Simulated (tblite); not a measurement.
**C4H8N2Si: geometry relaxation**

System: C4H8N2Si.
Method: GFN2-xTB geometry optimisation, gas phase (tblite 0.8.0).

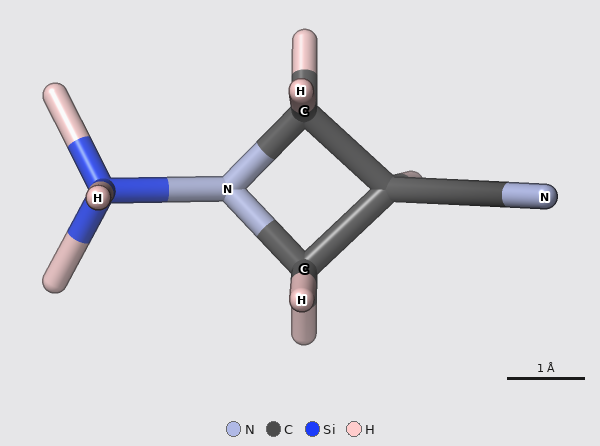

**Figure 1.** The starting structure (stick view, seen on its broad side).

Input:
```
{"job": {"xc": "GFN2-xTB", "basis": "xTB", "kind": "relax"}, "charge": 0, "multiplicity": 1}
N      3.516700    -0.843000     0.565200
C      2.565000    -0.464600    -0.017000
C      1.414400    -0.012100    -0.715800
C      0.473300     0.957800     0.050600
N     -0.675700     0.238200    -0.539600
Si    -2.277400     0.254500     0.024300
C      0.184200    -0.953600    -0.703200
H      1.643400     0.362500    -1.724700
H      0.567300     2.002700    -0.218500
H      0.532700     0.870200     1.157800
H     -2.266200    -0.295200     1.400900
H     -2.757800     1.652400     0.031800
H     -3.101800    -0.591700    -0.854100
H      0.156100    -1.655700     0.145800
H      0.021300    -1.514400    -1.621300
```

The first line tells a small driver script what to run in tblite; the rest is the geometry in Å.

Command:
```bash
OMP_NUM_THREADS=1 python <driver script> task.json out
```

What the program printed:
```
step      E/eV     max force
  0    -549.00284    4.155
  1    -548.58006   14.925
  2    -549.11854    1.069
  3    -549.13577    0.372
  4    -549.15273    0.669
  5    -549.16078    0.631
  6    -549.16999    0.274
  7    -549.17772    0.325
  8    -549.18935    0.634
  9    -549.19890    0.676
 10    -549.20626    0.375
 11    -549.21151    0.270
 12    -549.21666    0.463
 13    -549.22277    0.480
 14    -549.22879    0.358
 15    -549.23371    0.169
 16    -549.23770    0.314
 17    -549.24155    0.346
 18    -549.24535    0.225
 19    -549.24855    0.150
 20    -549.25075    0.134
 21    -549.25212    0.138
 22    -549.25307    0.083
 23    -549.25385    0.074
 24    -549.25469    0.112
 25    -549.25564    0.134
 26    -549.25648    0.102
 27    -549.25706    0.061
 28    -549.25749    0.069
 29    -549.25785    0.086
 30    -549.25817    0.059
 31    -549.25843    0.033
 32    -549.25858    0.035
 33    -549.25869    0.037
 34    -549.25877    0.023
 35    -549.25885    0.019
 36    -549.25893    0.024
 37    -549.25905    0.034
 38    -549.25923    0.043
 39    -549.25951    0.055
 40    -549.25988    0.075
 41    -549.26029    0.091
 42    -549.26073    0.089
 43    -549.26126    0.067
 44    -549.26191    0.065
 45    -549.26262    0.085
 46    -549.26336    0.122
 47    -549.26420    0.134
 48    -549.26526    0.128
 49    -549.26644    0.109
 50    -549.26734    0.089
 51    -549.26774    0.074
 52    -549.26797    0.104
 53    -549.26810    0.086
 54    -549.26833    0.042
 55    -549.26851    0.037
 56    -549.26867    0.032
 57    -549.26874    0.060
 58    -549.26881    0.067
 59    -549.26888    0.066
 60    -549.26901    0.039
 61    -549.26913    0.034
 62    -549.26920    0.044
 63    -549.26925    0.031
 64    -549.26928    0.017
 65    -549.26930    0.015
 66    -549.26932    0.017
 67    -549.26933    0.008
 68    -549.26933    0.006
 69    -549.26934    0.006
 70    -549.26934    0.005
 71    -549.26934    0.004
 72    -549.26935    0.004
 73    -549.26935    0.006
 74    -549.26935    0.006
 75    -549.26935    0.003
 76    -549.26935    0.001
```

Trajectory as extended XYZ (Å, eV, eV/Å), 12 frames, from step=0 to step=76:
```
15
Properties=species:S:1:pos:R:3:forces:R:3 step=0 energy=-549.00284
N     3.5167   -0.8430    0.5652   -3.1860   1.2400  -1.8760
C     2.5650   -0.4646   -0.0170    3.4930  -1.2750   1.8530
C     1.4144   -0.0121   -0.7158   -0.5520  -0.0380   0.5970
C     0.4733    0.9578    0.0506   -0.1680  -0.1790  -0.2530
N    -0.6757    0.2382   -0.5396    1.5210  -0.2860   0.1770
Si   -2.2774    0.2545    0.0243   -0.9380   0.0300   0.5290
C     0.1842   -0.9536   -0.7032   -0.1910   0.3770  -0.5120
H     1.6434    0.3625   -1.7247   -0.0110  -0.1750   0.3410
H     0.5673    2.0027   -0.2185   -0.1800   0.2380  -0.1070
H     0.5327    0.8702    1.1578    0.0450  -0.1140  -0.5340
H    -2.2662   -0.2952    1.4009   -0.2390   0.0710  -0.0760
H    -2.7578    1.6524    0.0318    0.2310  -0.2750  -0.0260
H    -3.1018   -0.5917   -0.8541    0.2510   0.0930   0.0750
H     0.1561   -1.6557    0.1458    0.0930   0.3020  -0.0890
H     0.0213   -1.5144   -1.6213   -0.1660  -0.0080  -0.0990
15
Properties=species:S:1:pos:R:3:forces:R:3 step=6 energy=-549.16999
N     3.5034   -0.8387    0.5595    0.1750  -0.0530   0.0660
C     2.5872   -0.4687   -0.0145   -0.1380  -0.0160   0.0960
C     1.4085   -0.0206   -0.6836    0.0140   0.0170  -0.0950
C     0.4728    0.9642    0.0334   -0.0640  -0.0180   0.0230
N    -0.6608    0.2275   -0.5157    0.0070   0.0240  -0.0940
Si   -2.2850    0.2477    0.0510   -0.0020  -0.0350   0.0660
C     0.1815   -0.9448   -0.7291   -0.0540   0.0100   0.0300
H     1.6496    0.3403   -1.6781    0.1490   0.0650  -0.2200
H     0.5400    2.0184   -0.2364   -0.0810  -0.0330  -0.0920
H     0.5433    0.8621    1.1208    0.0510   0.0860   0.1100
H    -2.3081   -0.2927    1.4132   -0.1980  -0.0250   0.1490
H    -2.7306    1.6363    0.0295    0.0920   0.0460   0.0070
H    -3.0716   -0.5871   -0.8510    0.0880  -0.0510  -0.0350
H     0.1674   -1.6266    0.1276    0.0010  -0.1390   0.0070
H    -0.0021   -1.5094   -1.6445   -0.0400   0.1210  -0.0170
15
Properties=species:S:1:pos:R:3:forces:R:3 step=13 energy=-549.22277
N     3.5011   -0.8398    0.5646    0.3330  -0.1740   0.2990
C     2.5673   -0.4793    0.0183   -0.2890   0.1680  -0.2770
C     1.4171   -0.0167   -0.6964   -0.1270  -0.0270   0.0350
C     0.4721    0.9689    0.0197   -0.0880   0.0490   0.0000
N    -0.6692    0.2125   -0.4753    0.1120  -0.0850   0.1390
Si   -2.2865    0.2270    0.1054    0.0150  -0.0020  -0.0560
C     0.1812   -0.9393   -0.7416   -0.0890  -0.0240  -0.0320
H     1.7244    0.3306   -1.6880   -0.0800  -0.0140   0.0730
H     0.4828    2.0089   -0.2963    0.0700   0.1050  -0.0730
H     0.5728    0.9179    1.1101    0.0820   0.0540   0.0180
H    -2.4560   -0.2918    1.4754   -0.0280   0.0250  -0.0570
H    -2.6529    1.6389    0.0411   -0.0170   0.0070   0.0400
H    -2.9943   -0.6147   -0.8570   -0.0110  -0.0130   0.0450
H     0.1746   -1.6668    0.0799    0.0820  -0.0490  -0.0610
H    -0.0389   -1.4484   -1.6779    0.0350  -0.0210  -0.0930
15
Properties=species:S:1:pos:R:3:forces:R:3 step=20 energy=-549.25075
N     3.4730   -0.8516    0.6058    0.0480  -0.0310   0.0690
C     2.5607   -0.4796    0.0259   -0.1130   0.0340  -0.0640
C     1.4113   -0.0174   -0.6947    0.0120   0.0010  -0.0100
C     0.4768    0.9832    0.0201    0.0420  -0.0500  -0.0300
N    -0.6616    0.1766   -0.3907    0.0620  -0.0220   0.0430
Si   -2.2960    0.2218    0.1226    0.0360  -0.0130   0.0020
C     0.1824   -0.9515   -0.7519    0.0530   0.0440   0.0060
H     1.7156    0.3305   -1.6851    0.0020  -0.0080   0.0310
H     0.4752    2.0075   -0.3653   -0.0410  -0.0940   0.0030
H     0.6343    1.0096    1.1070   -0.0060   0.0050  -0.0680
H    -2.5620   -0.2776    1.4802    0.0090  -0.0170   0.0360
H    -2.6202    1.6457    0.0697   -0.0460  -0.0140  -0.0330
H    -2.9660   -0.6458   -0.8439   -0.0420   0.0450  -0.0050
H     0.2170   -1.7451    0.0070   -0.0090   0.0500  -0.0470
H    -0.0450   -1.3983   -1.7246   -0.0070   0.0710   0.0660
15
Properties=species:S:1:pos:R:3:forces:R:3 step=27 energy=-549.25706
N     3.4519   -0.8600    0.6382   -0.0330   0.0070  -0.0150
C     2.5569   -0.4837    0.0328   -0.0170   0.0000   0.0240
C     1.4181   -0.0169   -0.7008    0.0070   0.0090   0.0050
C     0.4856    0.9823    0.0164    0.0260   0.0080  -0.0080
N    -0.6508    0.1539   -0.3374   -0.0180   0.0160  -0.0220
Si   -2.2922    0.2132    0.1411   -0.0260   0.0100  -0.0080
C     0.1907   -0.9503   -0.7555    0.0240  -0.0050  -0.0110
H     1.7278    0.3316   -1.6884    0.0260  -0.0160   0.0190
H     0.4520    1.9883   -0.4068   -0.0080   0.0220   0.0190
H     0.6686    1.0476    1.0950    0.0230   0.0210   0.0000
H    -2.5961   -0.2784    1.4927    0.0320  -0.0230   0.0460
H    -2.6271    1.6330    0.0629   -0.0140   0.0190  -0.0080
H    -2.9712   -0.6311   -0.8384   -0.0190  -0.0050  -0.0190
H     0.2386   -1.7699   -0.0299    0.0180  -0.0320  -0.0130
H    -0.0571   -1.3515   -1.7399   -0.0210  -0.0310  -0.0090
15
Properties=species:S:1:pos:R:3:forces:R:3 step=34 energy=-549.25877
N     3.4422   -0.8628    0.6473   -0.0180   0.0030   0.0030
C     2.5504   -0.4840    0.0392    0.0000  -0.0110   0.0200
C     1.4180   -0.0157   -0.7026    0.0100   0.0050  -0.0020
C     0.4865    0.9846    0.0137    0.0090   0.0020  -0.0040
N    -0.6505    0.1521   -0.3327   -0.0090   0.0070  -0.0070
Si   -2.2940    0.2123    0.1438   -0.0060   0.0050  -0.0040
C     0.1914   -0.9502   -0.7586    0.0080   0.0000  -0.0050
H     1.7403    0.3285   -1.6869    0.0000   0.0010  -0.0070
H     0.4473    1.9915   -0.4076   -0.0040   0.0010  -0.0110
H     0.6802    1.0556    1.0906   -0.0100  -0.0010   0.0020
H    -2.5790   -0.2846    1.5004    0.0170   0.0020  -0.0090
H    -2.6394    1.6309    0.0569    0.0070  -0.0110   0.0150
H    -2.9829   -0.6227   -0.8397    0.0080  -0.0040   0.0160
H     0.2477   -1.7762   -0.0400   -0.0060  -0.0020   0.0070
H    -0.0626   -1.3516   -1.7419   -0.0040   0.0060  -0.0140
15
Properties=species:S:1:pos:R:3:forces:R:3 step=41 energy=-549.26029
N     3.4108   -0.8728    0.6840   -0.0490   0.0040   0.0030
C     2.5304   -0.4907    0.0612    0.0910  -0.0070   0.0050
C     1.4195   -0.0143   -0.7061    0.0050  -0.0040   0.0020
C     0.4861    0.9916   -0.0003   -0.0260  -0.0070  -0.0020
N    -0.6487    0.1558   -0.3430   -0.0310   0.0090  -0.0160
Si   -2.2866    0.2099    0.1485   -0.0130  -0.0110   0.0330
C     0.1913   -0.9457   -0.7733   -0.0240   0.0120   0.0040
H     1.7623    0.3222   -1.6858    0.0030   0.0120  -0.0040
H     0.4383    1.9955   -0.4294    0.0390  -0.0150   0.0000
H     0.6752    1.0692    1.0775   -0.0010   0.0160  -0.0210
H    -2.5403   -0.2922    1.5076   -0.0090  -0.0100   0.0250
H    -2.6384    1.6274    0.0813    0.0000  -0.0070  -0.0090
H    -2.9806   -0.6355   -0.8214   -0.0030   0.0080  -0.0010
H     0.2454   -1.7762   -0.0584   -0.0210   0.0080  -0.0280
H    -0.0689   -1.3364   -1.7602    0.0400  -0.0060   0.0110
15
Properties=species:S:1:pos:R:3:forces:R:3 step=48 energy=-549.26526
N     3.3001   -0.9101    0.8165    0.0180   0.0100  -0.0210
C     2.4891   -0.5055    0.1187   -0.0960   0.0160  -0.0230
C     1.4286   -0.0121   -0.7124   -0.0460  -0.0240   0.0090
C     0.4803    1.0106   -0.0507   -0.0090   0.0240   0.0070
N    -0.6585    0.1801   -0.4016    0.0860  -0.0190  -0.0070
Si   -2.2690    0.1920    0.1873    0.1250  -0.0280   0.0100
C     0.1866   -0.9242   -0.8229   -0.0160  -0.0230  -0.0080
H     1.8208    0.3130   -1.6783    0.0050  -0.0140   0.0400
H     0.4521    2.0031   -0.5051    0.0260   0.0200  -0.0230
H     0.6480    1.1177    1.0267   -0.0100  -0.0010   0.0140
H    -2.4199   -0.3282    1.5554   -0.0350  -0.0050   0.0110
H    -2.6411    1.6034    0.1521   -0.0310   0.0130  -0.0040
H    -2.9821   -0.6640   -0.7563   -0.0410  -0.0010   0.0010
H     0.2095   -1.7694   -0.1249   -0.0080   0.0150   0.0020
H    -0.0489   -1.2986   -1.8223    0.0300   0.0160  -0.0080
15
Properties=species:S:1:pos:R:3:forces:R:3 step=55 energy=-549.26851
N     3.2014   -0.9343    0.9163    0.0020   0.0130  -0.0350
C     2.4369   -0.5205    0.1726    0.0070  -0.0090   0.0260
C     1.4319   -0.0130   -0.7143    0.0110  -0.0040   0.0130
C     0.4806    1.0308   -0.0928    0.0010  -0.0010  -0.0010
N    -0.6556    0.1908   -0.4296   -0.0130   0.0020   0.0030
Si   -2.2395    0.1716    0.2260   -0.0090  -0.0020   0.0070
C     0.1857   -0.9099   -0.8668    0.0030   0.0040  -0.0010
H     1.8787    0.2977   -1.6601    0.0070  -0.0120   0.0140
H     0.4631    2.0063   -0.5853    0.0040  -0.0010  -0.0080
H     0.6358    1.1773    0.9816   -0.0040   0.0020   0.0010
H    -2.3501   -0.3566    1.5969    0.0080   0.0030  -0.0220
H    -2.6438    1.5758    0.2105   -0.0040   0.0000   0.0020
H    -2.9860   -0.6836   -0.6941   -0.0100  -0.0030   0.0080
H     0.1870   -1.7758   -0.1958   -0.0040   0.0000  -0.0020
H    -0.0304   -1.2488   -1.8831    0.0000   0.0080  -0.0050
15
Properties=species:S:1:pos:R:3:forces:R:3 step=62 energy=-549.26920
N     3.2009   -0.9369    0.9235   -0.0170   0.0140  -0.0160
C     2.4291   -0.5235    0.1872    0.0320  -0.0240   0.0190
C     1.4315   -0.0154   -0.7071    0.0100  -0.0030   0.0060
C     0.4783    1.0345   -0.1002    0.0070   0.0030   0.0010
N    -0.6593    0.1963   -0.4399    0.0020   0.0000   0.0050
Si   -2.2379    0.1693    0.2296   -0.0060   0.0040  -0.0050
C     0.1829   -0.9054   -0.8740    0.0040  -0.0070   0.0000
H     1.8943    0.2881   -1.6472   -0.0040   0.0070  -0.0070
H     0.4701    2.0052   -0.6024   -0.0070   0.0030   0.0060
H     0.6270    1.1880    0.9742   -0.0110   0.0120  -0.0060
H    -2.3300   -0.3637    1.5988    0.0050   0.0010   0.0020
H    -2.6479    1.5720    0.2215   -0.0020  -0.0050   0.0010
H    -2.9948   -0.6896   -0.6788    0.0030   0.0050   0.0000
H     0.1755   -1.7749   -0.2083   -0.0120  -0.0070  -0.0030
H    -0.0243   -1.2360   -1.8948   -0.0040  -0.0030  -0.0040
15
Properties=species:S:1:pos:R:3:forces:R:3 step=69 energy=-549.26934
N     3.2050   -0.9366    0.9232   -0.0030   0.0010  -0.0030
C     2.4312   -0.5254    0.1879    0.0040   0.0000   0.0040
C     1.4323   -0.0168   -0.7050   -0.0030   0.0020   0.0020
C     0.4787    1.0346   -0.1001    0.0000   0.0000   0.0010
N    -0.6587    0.1959   -0.4390   -0.0010   0.0010   0.0000
Si   -2.2378    0.1695    0.2294   -0.0030   0.0010  -0.0020
C     0.1829   -0.9060   -0.8740    0.0000  -0.0010   0.0000
H     1.8943    0.2880   -1.6454   -0.0010   0.0000  -0.0010
H     0.4697    2.0048   -0.6038    0.0000  -0.0030  -0.0020
H     0.6243    1.1927    0.9738    0.0000  -0.0010   0.0010
H    -2.3282   -0.3638    1.5986    0.0030   0.0010   0.0020
H    -2.6496    1.5715    0.2215    0.0000  -0.0020   0.0000
H    -2.9958   -0.6887   -0.6786    0.0040   0.0030  -0.0020
H     0.1714   -1.7773   -0.2107    0.0010  -0.0020   0.0010
H    -0.0240   -1.2344   -1.8958    0.0010   0.0000  -0.0020
15
Properties=species:S:1:pos:R:3:forces:R:3 step=76 energy=-549.26935
N     3.2027   -0.9371    0.9255    0.0010   0.0000   0.0010
C     2.4299   -0.5256    0.1895   -0.0010   0.0000  -0.0010
C     1.4322   -0.0169   -0.7046   -0.0010   0.0000   0.0000
C     0.4784    1.0349   -0.1008    0.0000   0.0000   0.0000
N    -0.6589    0.1959   -0.4394    0.0000   0.0000   0.0000
Si   -2.2373    0.1692    0.2304    0.0000   0.0000  -0.0010
C     0.1827   -0.9058   -0.8751    0.0000   0.0000   0.0000
H     1.8951    0.2876   -1.6447    0.0000   0.0000   0.0000
H     0.4696    2.0041   -0.6063    0.0000   0.0000   0.0000
H     0.6234    1.1943    0.9729    0.0000   0.0000   0.0000
H    -2.3249   -0.3640    1.5999    0.0000   0.0000   0.0000
H    -2.6498    1.5709    0.2232    0.0000   0.0000   0.0000
H    -2.9945   -0.6887   -0.6783    0.0000   0.0000   0.0000
H     0.1707   -1.7779   -0.2128    0.0000  -0.0010   0.0000
H    -0.0236   -1.2329   -1.8975    0.0010   0.0010   0.0000
```

Key numbers:

- outcome: converged
- total energy: −549.2693 eV
- hardware: 1 CPU thread, shared host
- peak memory: 0.18 GiB

Timing: the GFN2-xTB geometry optimisation behind this (15 atoms in its input) took 0.47 s of wall time on one thread of Arm Neoverse V1. The machine was shared with other jobs.
